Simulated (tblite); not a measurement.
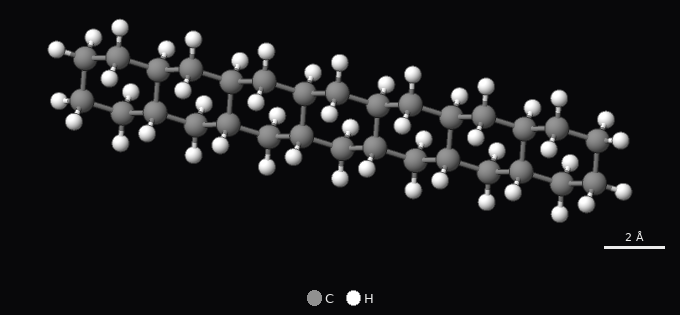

Figure 1. The starting structure (ball-and-stick view, seen at a tilt). Bond lengths as drawn: C–C 1.53 to 1.55 Å and C–H 1.08 to 1.10 Å.

**C30H48: geometry relaxation (part 1 of 2)**

The run: geometry relaxation of C30H48. Method and program: GFN2-xTB geometry optimisation, gas phase (tblite 0.8.0).

**Input file**
```
{"job": {"kind": "relax", "xc": "GFN2-xTB", "basis": "xTB"}, "charge": 0, "multiplicity": 1}
C      3.789200     0.726500    -0.251600
C      2.519700     1.459200     0.243100
C      1.266600     0.726000    -0.249000
C      1.260700    -0.723900     0.243800
C      2.521900    -1.457800    -0.246600
C      3.781000    -0.728800     0.247400
C     -6.307000     0.730000    -0.253300
C     -7.565200     1.459300     0.251500
C     -8.827300     0.726200    -0.250400
C     -8.832800    -0.729100     0.251600
C     -7.570700    -1.457800    -0.252100
C     -6.309600    -0.730300     0.250000
C     -1.264800     0.729000    -0.245000
C     -2.520700     1.456000     0.247300
C     -3.786500     0.733400    -0.249800
C     -3.786200    -0.727700     0.256300
C     -2.522500    -1.454700    -0.249100
C     -1.262500    -0.731700     0.249000
C     -0.000600     1.458400     0.252500
C      0.002800    -1.455700    -0.247300
C      6.304800     0.732100    -0.248500
C      5.044800     1.458100     0.249800
C      5.049100    -1.452000    -0.243400
C      6.302900    -0.732600     0.248500
C      8.830500     0.730900    -0.249100
C      7.562500     1.455700     0.252500
C      7.569300    -1.454300    -0.250700
C      8.829400    -0.727700     0.251200
C     -5.045100     1.457000     0.248000
C     -5.044600    -1.456200    -0.246600
H      3.787900     0.728900    -1.341100
H      2.521000     1.457900     1.340200
H      2.521900     2.485100    -0.113000
H      1.263500     0.727000    -1.336300
H      1.262600    -0.726500     1.336700
H      2.523400    -1.454400    -1.342900
H      2.522100    -2.484900     0.107000
H      3.785200    -0.725800     1.337400
H     -6.306000     0.724400    -1.340100
H     -7.573400     1.460000     1.341200
H     -7.568700     2.482700    -0.107300
H     -8.824100     0.722700    -1.336300
H     -9.715800     1.243500     0.107500
H     -8.827400    -0.728800     1.338200
H     -9.724400    -1.240800    -0.108700
H     -7.570500    -1.455000    -1.343400
H     -7.566200    -2.484900     0.110500
H     -6.307400    -0.725700     1.342300
H     -1.259800     0.728700    -1.339800
H     -2.521000     1.457300     1.342000
H     -2.523800     2.477700    -0.108000
H     -3.777700     0.729600    -1.340300
H     -3.784700    -0.728700     1.340100
H     -2.526300    -1.458200    -1.343000
H     -2.522200    -2.485900     0.112600
H     -1.261900    -0.725300     1.340600
H      0.006600     1.450900     1.338100
H      0.002700     2.492600    -0.111800
H      0.000100    -1.457300    -1.336000
H     -0.000900    -2.483000     0.110100
H      6.303300     0.729200    -1.338500
H      5.049600     1.456300     1.338100
H      5.047400     2.485700    -0.110300
H      5.045500    -1.453100    -1.338900
H      5.051400    -2.481700     0.113100
H      6.302200    -0.726500     1.341300
H      8.832400     0.731400    -1.341200
H      9.723200     1.240800     0.117000
H      7.564600     1.451300     1.335000
H      7.565900     2.481600    -0.105200
H      7.567600    -1.460600    -1.336700
H      7.566800    -2.488700     0.113700
H      8.831900    -0.729600     1.344200
H      9.721100    -1.237600    -0.109600
H     -5.041000     1.456900     1.336300
H     -5.038400     2.483400    -0.111700
H     -5.047800    -1.457200    -1.339300
H     -5.045100    -2.483000     0.116500
```

The first line tells a small driver script what to run in tblite; the rest is the geometry in Å.

Run as:
```bash
OMP_NUM_THREADS=4 python <driver script> task.json out
```

**Output**
```
step      E/eV     max force
  0   -2419.51362    0.945
  1   -2419.62729    0.236
  2   -2419.64330    0.191
  3   -2419.65994    0.093
  4   -2419.66155    0.055
  5   -2419.66307    0.037
  6   -2419.66367    0.031
  7   -2419.66416    0.022
  8   -2419.66440    0.020
```

**Trajectory as extended XYZ (Å, eV, eV/Å), 6 of the 9 frames kept, from step=0 to step=8**
```
78
Properties=species:S:1:pos:R:3:forces:R:3 step=0 energy=-2419.51362
C     3.7892    0.7265   -0.2516   -0.2520   0.3010   0.6100
C     2.5197    1.4592    0.2431    0.2540  -0.7880  -0.0610
C     1.2666    0.7260   -0.2490   -0.2930   0.3730   0.5130
C     1.2607   -0.7239    0.2438    0.0960  -0.3650  -0.2790
C     2.5219   -1.4578   -0.2466    0.0020   0.7350   0.0380
C     3.7810   -0.7288    0.2474    0.1550  -0.1310  -0.4650
C    -6.3070    0.7300   -0.2533   -0.0060   0.0750   0.8000
C    -7.5652    1.4593    0.2515   -0.2480  -0.7690  -0.3680
C    -8.8273    0.7262   -0.2504    0.4350  -0.1920   0.4340
C    -8.8328   -0.7291    0.2516    0.4930   0.2360  -0.4260
C    -7.5707   -1.4578   -0.2521   -0.1330   0.5970   0.3640
C    -6.3096   -0.7303    0.2500    0.0250  -0.0350  -0.5720
C    -1.2648    0.7290   -0.2450    0.2090   0.1010   0.3440
C    -2.5207    1.4560    0.2473   -0.1560  -0.7550  -0.0650
C    -3.7865    0.7334   -0.2498    0.1430  -0.0850   0.6170
C    -3.7862   -0.7277    0.2563    0.0820  -0.0820  -0.9380
C    -2.5225   -1.4547   -0.2491   -0.0970   0.5020   0.3350
C    -1.2625   -0.7317    0.2490    0.0610   0.0040  -0.4920
C    -0.0006    1.4584    0.2525    0.0990  -0.5930  -0.6090
C     0.0028   -1.4557   -0.2473   -0.1290   0.6660   0.2940
C     6.3048    0.7321   -0.2485    0.0210  -0.0600   0.5360
C     5.0448    1.4581    0.2498    0.0380  -0.6580  -0.3830
C     5.0491   -1.4520   -0.2434   -0.2260   0.4350   0.0420
C     6.3029   -0.7326    0.2485    0.2540   0.1850  -0.4230
C     8.8305    0.7309   -0.2491   -0.4510  -0.2790   0.3380
C     7.5625    1.4557    0.2525    0.3410  -0.6190  -0.5420
C     7.5693   -1.4543   -0.2507    0.0680   0.3240   0.5540
C     8.8294   -0.7277    0.2512   -0.4020   0.3110  -0.2640
C    -5.0451    1.4570    0.2480   -0.0150  -0.6270  -0.4100
C    -5.0446   -1.4562   -0.2466   -0.0870   0.6350   0.3220
H     3.7879    0.7289   -1.3411    0.0140  -0.0180  -0.1370
H     2.5210    1.4579    1.3402    0.0100   0.1170  -0.1690
H     2.5219    2.4851   -0.1130   -0.0080   0.1190  -0.0070
H     1.2635    0.7270   -1.3363   -0.0120   0.0000  -0.2260
H     1.2626   -0.7265    1.3367   -0.0070   0.0210   0.0670
H     2.5234   -1.4544   -1.3429    0.0010  -0.1240   0.1330
H     2.5221   -2.4849    0.1070   -0.0110  -0.1110   0.0090
H     3.7852   -0.7258    1.3374   -0.0290   0.0120   0.1400
H    -6.3060    0.7244   -1.3401   -0.0150   0.0220  -0.2020
H    -7.5734    1.4600    1.3412    0.0530   0.0830   0.0310
H    -7.5687    2.4827   -0.1073    0.0070   0.1900  -0.0170
H    -8.8241    0.7227   -1.3363   -0.0930   0.0600  -0.1540
H    -9.7158    1.2435    0.1075   -0.0820   0.0310  -0.0410
H    -8.8274   -0.7288    1.3382   -0.1050  -0.0540   0.1290
H    -9.7244   -1.2408   -0.1087   -0.0470  -0.0240   0.0510
H    -7.5705   -1.4550   -1.3434    0.0010  -0.1150   0.0240
H    -7.5662   -2.4849    0.1105   -0.0160  -0.0610  -0.0650
H    -6.3074   -0.7257    1.3423   -0.0270  -0.0060   0.0450
H    -1.2598    0.7287   -1.3398   -0.0080  -0.0060   0.0050
H    -2.5210    1.4573    1.3420   -0.0100   0.0990  -0.0900
H    -2.5238    2.4777   -0.1080    0.0260   0.2800  -0.0460
H    -3.7777    0.7296   -1.3403   -0.0370  -0.0190  -0.1010
H    -3.7847   -0.7287    1.3401    0.0010   0.0210   0.2910
H    -2.5263   -1.4582   -1.3430    0.0000  -0.0870   0.1010
H    -2.5222   -2.4859    0.1126   -0.0090   0.0380  -0.0810
H    -1.2619   -0.7253    1.3406   -0.0060  -0.0310   0.0790
H     0.0066    1.4509    1.3381   -0.0220   0.1490   0.1520
H     0.0027    2.4926   -0.1118   -0.0140  -0.1720   0.1350
H     0.0001   -1.4573   -1.3360   -0.0030  -0.1030  -0.0890
H    -0.0009   -2.4830    0.1101    0.0360  -0.0870  -0.0020
H     6.3033    0.7292   -1.3385    0.0150   0.0050  -0.1270
H     5.0496    1.4563    1.3381   -0.0340   0.1140   0.0840
H     5.0474    2.4857   -0.1103   -0.0250   0.0610   0.0380
H     5.0455   -1.4531   -1.3389    0.0110  -0.1180   0.1040
H     5.0514   -2.4817    0.1131   -0.0260  -0.0570  -0.0380
H     6.3022   -0.7265    1.3413    0.0310  -0.0130   0.0530
H     8.8324    0.7314   -1.3412    0.0910   0.0540   0.0510
H     9.7232    1.2408    0.1170   -0.0220   0.0240  -0.0780
H     7.5646    1.4513    1.3350   -0.0060   0.1060   0.2650
H     7.5659    2.4816   -0.1052   -0.0160   0.1460   0.0140
H     7.5676   -1.4606   -1.3367    0.0070  -0.0800  -0.1450
H     7.5668   -2.4887    0.1137    0.0130   0.1410  -0.1080
H     8.8319   -0.7296    1.3442    0.0730  -0.0390  -0.0680
H     9.7211   -1.2376   -0.1096    0.0580  -0.0520   0.0370
H    -5.0410    1.4569    1.3363   -0.0290   0.1020   0.0810
H    -5.0384    2.4834   -0.1117   -0.0450   0.1140   0.0250
H    -5.0478   -1.4572   -1.3393    0.0310  -0.1090   0.0580
H    -5.0451   -2.4830    0.1165    0.0030  -0.0660  -0.0560
78
Properties=species:S:1:pos:R:3:forces:R:3 step=2 energy=-2419.64330
C     3.7847    0.7301   -0.2427    0.0120  -0.0590  -0.0210
C     2.5238    1.4457    0.2424   -0.0330  -0.0350  -0.0090
C     1.2616    0.7307   -0.2420    0.0230  -0.0800  -0.0390
C     1.2620   -0.7285    0.2402   -0.0140   0.0660   0.0140
C     2.5224   -1.4447   -0.2460    0.0180   0.0540   0.0150
C     3.7838   -0.7291    0.2407    0.0010   0.0730   0.0230
C    -6.3074    0.7297   -0.2415   -0.0100  -0.0470  -0.0240
C    -7.5695    1.4459    0.2460    0.0190  -0.0170   0.0060
C    -8.8200    0.7222   -0.2444   -0.0200  -0.0170  -0.0420
C    -8.8239   -0.7244    0.2454    0.0150   0.0190   0.0340
C    -7.5721   -1.4467   -0.2464    0.0510   0.0450   0.0060
C    -6.3093   -0.7294    0.2418   -0.0020   0.0560   0.0170
C    -1.2608    0.7294   -0.2405    0.0030  -0.0360  -0.0110
C    -2.5230    1.4431    0.2463    0.0300  -0.0240  -0.0190
C    -3.7837    0.7295   -0.2414    0.0120  -0.0780  -0.0240
C    -3.7847   -0.7282    0.2426   -0.0040   0.0190   0.0390
C    -2.5240   -1.4451   -0.2444    0.0180   0.0690   0.0060
C    -1.2615   -0.7295    0.2419   -0.0080   0.0720   0.0130
C     0.0011    1.4469    0.2436    0.0000  -0.0820   0.0380
C     0.0002   -1.4440   -0.2430   -0.0080   0.0390  -0.0200
C     6.3062    0.7295   -0.2413    0.0410  -0.0420  -0.0300
C     5.0456    1.4458    0.2442    0.0130  -0.0640   0.0130
C     5.0456   -1.4437   -0.2432    0.0320   0.0620   0.0020
C     6.3074   -0.7284    0.2424   -0.0040   0.0270   0.0050
C     8.8227    0.7250   -0.2440    0.0040  -0.0420  -0.0080
C     7.5687    1.4446    0.2445   -0.0100  -0.0170   0.0410
C     7.5702   -1.4471   -0.2423   -0.0210   0.0690  -0.0260
C     8.8224   -0.7222    0.2471   -0.0040  -0.0040   0.0000
C    -5.0450    1.4452    0.2423    0.0180  -0.0630   0.0170
C    -5.0465   -1.4445   -0.2421   -0.0090   0.0530  -0.0030
H     3.7880    0.7287   -1.3414   -0.0130   0.0020   0.0780
H     2.5214    1.4609    1.3363    0.0160   0.0610  -0.0330
H     2.5219    2.4843   -0.1119    0.0100  -0.1550   0.0560
H     1.2632    0.7272   -1.3392   -0.0090   0.0090   0.0260
H     1.2626   -0.7263    1.3371    0.0040  -0.0050  -0.0170
H     2.5234   -1.4575   -1.3398   -0.0030  -0.0610   0.0310
H     2.5219   -2.4841    0.1061    0.0010   0.1590  -0.0520
H     3.7845   -0.7258    1.3385   -0.0130  -0.0070  -0.0480
H    -6.3065    0.7252   -1.3410   -0.0160   0.0220   0.1000
H    -7.5722    1.4621    1.3404    0.0180   0.0380  -0.0560
H    -7.5686    2.4838   -0.1069   -0.0060  -0.1290   0.0340
H    -8.8266    0.7244   -1.3379   -0.0620   0.0400   0.0270
H    -9.7163    1.2433    0.1062    0.0610  -0.0500  -0.0370
H    -8.8303   -0.7303    1.3392   -0.0650  -0.0310  -0.0400
H    -9.7236   -1.2404   -0.1071    0.1030   0.0530   0.0440
H    -7.5706   -1.4581   -1.3413   -0.0060  -0.0640   0.0760
H    -7.5668   -2.4839    0.1084   -0.0190   0.1260  -0.0600
H    -6.3082   -0.7261    1.3407   -0.0190  -0.0140  -0.0820
H    -1.2601    0.7287   -1.3382   -0.0080  -0.0010   0.0460
H    -2.5213    1.4598    1.3399   -0.0070   0.0460  -0.0270
H    -2.5233    2.4806   -0.1079    0.0030  -0.1150   0.0470
H    -3.7786    0.7293   -1.3399   -0.0150  -0.0100   0.0690
H    -3.7846   -0.7282    1.3423    0.0040   0.0100  -0.1070
H    -2.5261   -1.4606   -1.3393    0.0100  -0.0530   0.0710
H    -2.5225   -2.4830    0.1102   -0.0070   0.1420  -0.0530
H    -1.2621   -0.7262    1.3402   -0.0020  -0.0130  -0.0660
H     0.0059    1.4550    1.3388   -0.0210   0.0880  -0.0680
H     0.0023    2.4867   -0.1083   -0.0120  -0.1780   0.0680
H     0.0001   -1.4599   -1.3368   -0.0040  -0.0530   0.0260
H    -0.0001   -2.4823    0.1094    0.0060   0.1310  -0.0370
H     6.3037    0.7293   -1.3391    0.0160  -0.0080   0.0430
H     5.0486    1.4593    1.3385   -0.0220   0.0630  -0.0400
H     5.0469    2.4845   -0.1087   -0.0050  -0.1480   0.0510
H     5.0457   -1.4564   -1.3365    0.0010  -0.0760   0.0110
H     5.0506   -2.4809    0.1115   -0.0260   0.1170  -0.0550
H     6.3031   -0.7268    1.3406    0.0250   0.0000  -0.0600
H     8.8349    0.7327   -1.3385    0.0590   0.0180   0.0700
H     9.7208    1.2405    0.1146   -0.1140  -0.0420  -0.0580
H     7.5648    1.4542    1.3386    0.0190   0.0630  -0.0360
H     7.5657    2.4828   -0.1045    0.0100  -0.1000   0.0300
H     7.5680   -1.4628   -1.3373    0.0140  -0.0460   0.0730
H     7.5672   -2.4845    0.1113    0.0110   0.1290  -0.0330
H     8.8339   -0.7305    1.3415    0.0490  -0.0120  -0.0650
H     9.7206   -1.2379   -0.1082   -0.0850   0.0340   0.0400
H    -5.0418    1.4598    1.3365   -0.0160   0.0620  -0.0380
H    -5.0396    2.4835   -0.1106   -0.0300  -0.1350   0.0430
H    -5.0471   -1.4602   -1.3367    0.0070  -0.0660   0.0540
H    -5.0451   -2.4819    0.1145   -0.0050   0.1420  -0.0630
78
Properties=species:S:1:pos:R:3:forces:R:3 step=3 energy=-2419.65994
C     3.7841    0.7281   -0.2420    0.0420   0.0010   0.0100
C     2.5233    1.4417    0.2421   -0.0210  -0.0150   0.0090
C     1.2615    0.7281   -0.2425    0.0330  -0.0240  -0.0060
C     1.2617   -0.7265    0.2404   -0.0010   0.0030  -0.0100
C     2.5233   -1.4398   -0.2453   -0.0130   0.0090  -0.0160
C     3.7845   -0.7259    0.2405   -0.0100  -0.0230   0.0040
C    -6.3079    0.7275   -0.2405    0.0180   0.0360   0.0030
C    -7.5696    1.4425    0.2453    0.0380   0.0220   0.0150
C    -8.8193    0.7205   -0.2451   -0.0110   0.0270  -0.0150
C    -8.8213   -0.7226    0.2458   -0.0130  -0.0100   0.0220
C    -7.5703   -1.4425   -0.2451    0.0130  -0.0140  -0.0140
C    -6.3093   -0.7267    0.2413    0.0130  -0.0210  -0.0080
C    -1.2598    0.7277   -0.2403   -0.0360   0.0180   0.0110
C    -2.5222    1.4396    0.2454    0.0150   0.0140   0.0210
C    -3.7825    0.7250   -0.2411   -0.0170   0.0680   0.0180
C    -3.7846   -0.7274    0.2419   -0.0090  -0.0110   0.0070
C    -2.5235   -1.4402   -0.2434    0.0100   0.0010  -0.0070
C    -1.2616   -0.7257    0.2413   -0.0020  -0.0460  -0.0040
C     0.0015    1.4410    0.2437   -0.0010  -0.0130   0.0290
C    -0.0007   -1.4400   -0.2431    0.0250   0.0030  -0.0340
C     6.3082    0.7269   -0.2416   -0.0210   0.0470   0.0190
C     5.0463    1.4406    0.2439    0.0040   0.0080   0.0270
C     5.0462   -1.4394   -0.2432    0.0130   0.0050  -0.0160
C     6.3082   -0.7262    0.2416   -0.0250  -0.0350  -0.0070
C     8.8213    0.7219   -0.2435   -0.0030   0.0350  -0.0040
C     7.5697    1.4416    0.2448   -0.0530   0.0280   0.0380
C     7.5695   -1.4425   -0.2419   -0.0130  -0.0180  -0.0290
C     8.8208   -0.7212    0.2464    0.0080  -0.0270   0.0110
C    -5.0442    1.4401    0.2422   -0.0010   0.0080   0.0280
C    -5.0474   -1.4398   -0.2416    0.0290  -0.0120  -0.0200
H     3.7874    0.7287   -1.3380   -0.0130  -0.0070  -0.0110
H     2.5222    1.4641    1.3339    0.0050   0.0170   0.0360
H     2.5223    2.4774   -0.1093    0.0050  -0.0430  -0.0110
H     1.2628    0.7276   -1.3385   -0.0080  -0.0040  -0.0090
H     1.2627   -0.7265    1.3363    0.0000   0.0070   0.0100
H     2.5232   -1.4608   -1.3378    0.0010  -0.0130  -0.0190
H     2.5219   -2.4770    0.1036    0.0080   0.0630   0.0110
H     3.7838   -0.7261    1.3365   -0.0040   0.0070   0.0100
H    -6.3073    0.7263   -1.3367   -0.0130   0.0070  -0.0060
H    -7.5712    1.4642    1.3377    0.0050   0.0070   0.0120
H    -7.5689    2.4786   -0.1053   -0.0020  -0.0500  -0.0150
H    -8.8298    0.7265   -1.3369   -0.0390   0.0170  -0.0300
H    -9.7138    1.2412    0.1044    0.0050  -0.0150   0.0020
H    -8.8336   -0.7320    1.3376   -0.0330  -0.0050   0.0250
H    -9.7191   -1.2380   -0.1049    0.0380   0.0040  -0.0060
H    -7.5709   -1.4615   -1.3374    0.0000  -0.0180  -0.0150
H    -7.5677   -2.4784    0.1053   -0.0020   0.0420   0.0080
H    -6.3091   -0.7268    1.3367   -0.0120   0.0010   0.0300
H    -1.2605    0.7286   -1.3357    0.0000  -0.0060  -0.0280
H    -2.5217    1.4623    1.3382   -0.0020   0.0110   0.0050
H    -2.5231    2.4762   -0.1058   -0.0020  -0.0640  -0.0010
H    -3.7794    0.7289   -1.3366   -0.0070  -0.0260  -0.0260
H    -3.7845   -0.7277    1.3379    0.0020   0.0110   0.0100
H    -2.5256   -1.4634   -1.3353    0.0100  -0.0100  -0.0350
H    -2.5229   -2.4764    0.1075    0.0050   0.0510   0.0130
H    -1.2622   -0.7269    1.3371    0.0010   0.0090   0.0140
H     0.0048    1.4596    1.3358   -0.0120   0.0250   0.0330
H     0.0017    2.4779   -0.1046   -0.0060  -0.0480  -0.0110
H    -0.0001   -1.4628   -1.3358   -0.0050  -0.0150  -0.0120
H     0.0003   -2.4766    0.1076   -0.0050   0.0600   0.0100
H     6.3044    0.7290   -1.3371    0.0230  -0.0130  -0.0220
H     5.0475    1.4627    1.3367   -0.0100   0.0130   0.0100
H     5.0465    2.4780   -0.1062    0.0020  -0.0750  -0.0030
H     5.0458   -1.4603   -1.3354    0.0020  -0.0280  -0.0290
H     5.0493   -2.4757    0.1088   -0.0180   0.0640  -0.0050
H     6.3043   -0.7269    1.3378    0.0200   0.0100   0.0070
H     8.8380    0.7338   -1.3347    0.0280  -0.0030  -0.0380
H     9.7154    1.2386    0.1116   -0.0030   0.0060   0.0100
H     7.5656    1.4574    1.3377    0.0180   0.0280   0.0050
H     7.5661    2.4788   -0.1030    0.0140  -0.0580  -0.0050
H     7.5686   -1.4653   -1.3342    0.0080  -0.0090  -0.0200
H     7.5678   -2.4782    0.1094    0.0030   0.0460   0.0190
H     8.8364   -0.7312    1.3380    0.0250  -0.0020   0.0300
H     9.7168   -1.2364   -0.1061   -0.0120  -0.0150  -0.0140
H    -5.0426    1.4630    1.3348   -0.0060   0.0170   0.0180
H    -5.0412    2.4778   -0.1085   -0.0140  -0.0920  -0.0030
H    -5.0467   -1.4637   -1.3336    0.0000  -0.0190  -0.0340
H    -5.0452   -2.4757    0.1113   -0.0120   0.0550   0.0020
```

Timing: the GFN2-xTB geometry optimisation behind this (78 atoms in its input) took 0.63 s on 4 threads of Arm Neoverse N1, with a peak memory of 0.14 GiB. The host was shared, so the time is rough.
